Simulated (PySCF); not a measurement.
C₄H₈N₂OSi₂

Input file:

```
{"job": {"kind": "nmr", "xc": "PBE0", "basis": "pcSseg-1"}, "charge": 0, "multiplicity": 1}
N      3.077245     1.970557    -0.755737
C      2.772753     1.097772    -0.084530
C      2.369130    -0.014213     0.738980
C      1.289532    -0.839173     0.028671
O      0.128141    -0.076911    -0.085189
Si    -1.253848    -0.374145    -0.889273
Si    -2.512548     1.465780    -0.323115
C     -1.967087    -1.988228    -0.234637
N     -2.398951    -2.951335     0.213505
H      1.969863     0.373988     1.679822
H      3.239578    -0.640668     0.947446
H      1.076964    -1.745873     0.608369
H      1.641623    -1.141809    -0.964828
H     -0.965751    -0.758518    -2.281494
H     -3.799032     1.353288    -1.014955
H     -2.787160     1.559653     1.114253
H     -1.887450     2.721863    -0.740802
```

Run with:

```sh
OMP_NUM_THREADS=1 python probes_run.py task.json out
```

Geometry: GFN2-xTB.

Method: PBE0/pcSseg-1, SCF density, gas phase, non-relativistic (PySCF).

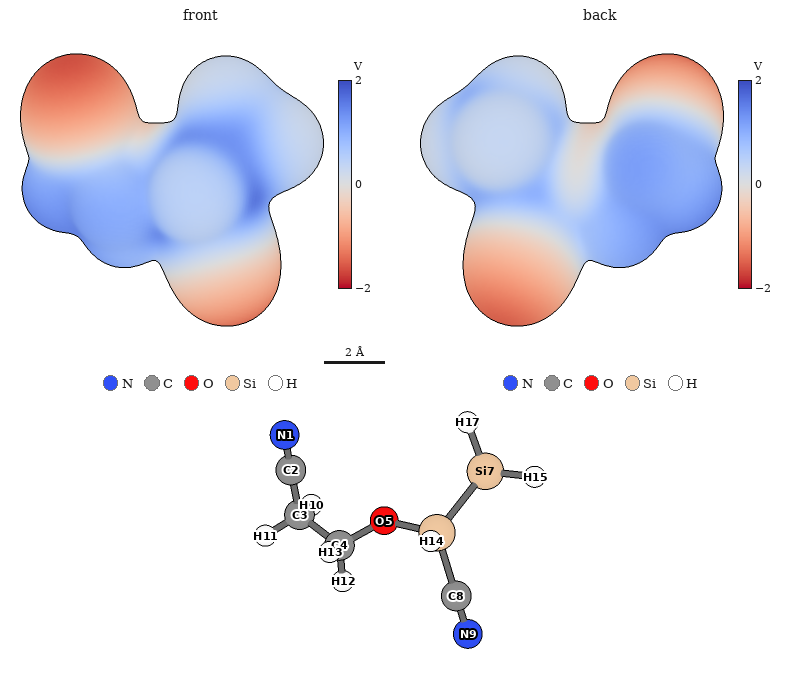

Figure 1. The molecular electrostatic potential painted on the density surface at 0.001 e/bohr³, seen from the front and from behind; the colour scale runs from red (negative) to blue (positive). The bare structure is drawn below in the same view.

Q: Where is the surface potential most negative and most positive?

A: The most negative region (about −1.6 V, or −37 kcal/mol for a unit charge) lies over N1, the most positive (about +1.4 V, or +32 kcal/mol for a unit charge) over Si6. N1 is a likely acceptor of a hydrogen bond.

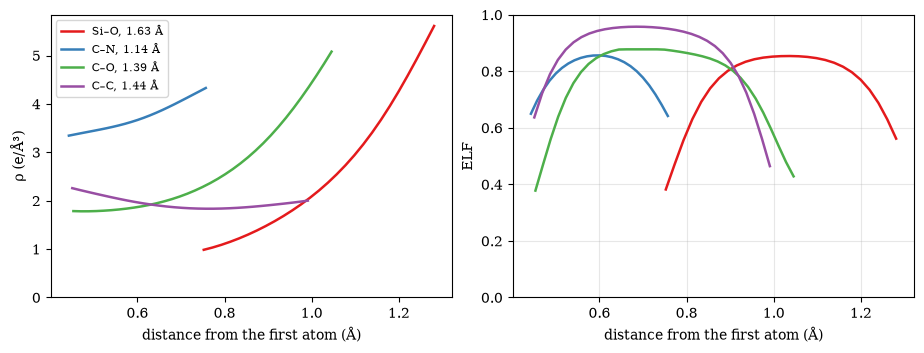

Figure 2. Electron density and electron localisation function along straight lines between neighbouring atoms. The curves leave out the atomic cores.

Q: Compare the contacts.

A: Si–O (1.63 Å): ρ is about 1.2 e/Å³ halfway; the ELF peaks at about 0.85 between the atoms (a polar covalent bond).
C–N (1.14 Å): the density is about 3.6 e/Å³ at the midpoint; the ELF peaks at about 0.85 between the atoms; a multiple bond.
C–O (1.39 Å): the density is about 2.1 e/Å³ at the midpoint, with its minimum of 1.8 e/Å³ about 0.5 Å from C; the ELF peaks at about 0.90 between the atoms; a polar covalent bond.
C–C (1.44 Å): ρ is about 1.8 e/Å³ halfway; the ELF peaks at about 0.95 between the atoms (a covalent bond).

Time and hardware: the PBE0/pcSseg-1 NMR shielding run behind this (17 atoms in its input) took 81 s of wall time on one thread of Arm Neoverse N1, with a peak memory of 0.93 GiB. The host was shared, so the time is rough.
